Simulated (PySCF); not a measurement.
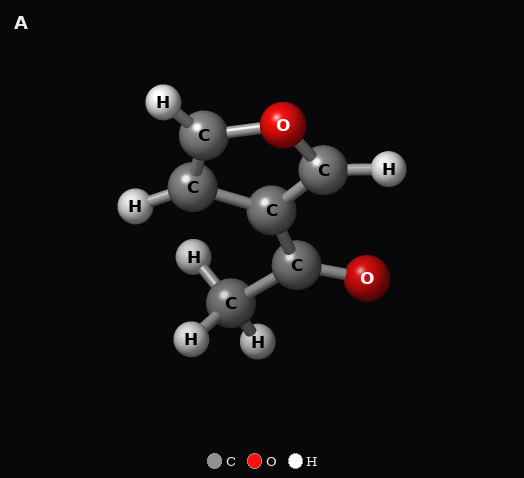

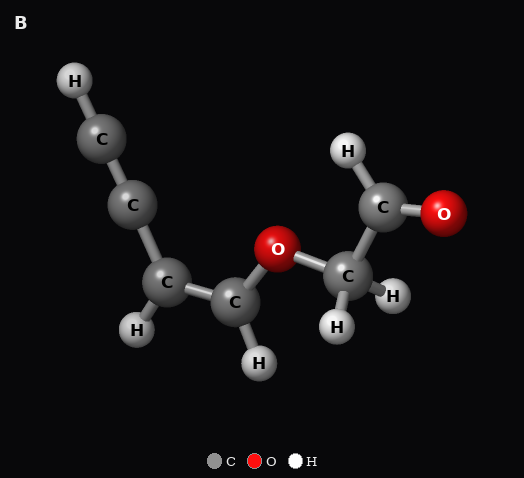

2 stationary structures of one formula. Geometries: PBE0-D3(BJ)/def2-SVP. Electronic energies: PBE0-D3(BJ)/def2-SVP (PySCF 2.14.0), without zero-point energy. No frequency run is at hand to confirm each as a minimum. Each is one conformer, not always the lowest.

Which structure is the most stable?

A is lowest; B lies 294.1 kJ/mol above it. A is `CC(=O)c1ccoc1`, B is `C#C/C=C\OCC=O`.

Timing: of two timed runs behind this (PBE0-D3(BJ)/def2-SVP geometry optimisation; inputs of 14 atoms), the shorter took 37 s of wall time and the longer 91 s, on one thread (processor not recorded).
